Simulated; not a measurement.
# States layer by layer in Sr/Ni(100)

The density of states of Sr/Ni(100), projected onto the atoms of each layer (PBE, 6 × 6 k-points in the plane). Symbols along the top name the layers, the dashed line is the Fermi level. The brightest or darkest 1 % of values share one colour.

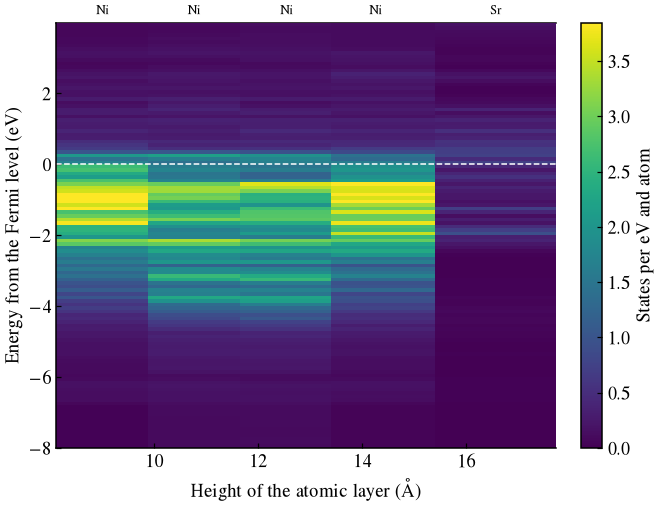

The filled Sr states in this window gather around −1.6 eV: 57 % of them lie within 0.75 eV of it. Within 1 eV of the Fermi level the Ni layer at 9.0 Å has the most states, 2.02 per eV and atom, and the Sr layer at 16.6 Å (one atom a cell, where full layers have four) the fewest, 0.44. There is one Sr atom to 24.8 Å² of surface. Sr sits on the upper face alone, in hollows; whether it would rather sit elsewhere isn't told here. The lower face is bare.

Unless a measurement is named, the values are calculated.

Measured cost: 5.7 min on 8 threads of Intel Xeon Platinum 8375C at 2.90GHz (Ice Lake), shared host (relaxation of atoms and DOS, PBE, spin-polarised, SrNi16, 17 atoms, k-mesh 6×6×1, cutoff 420 eV).
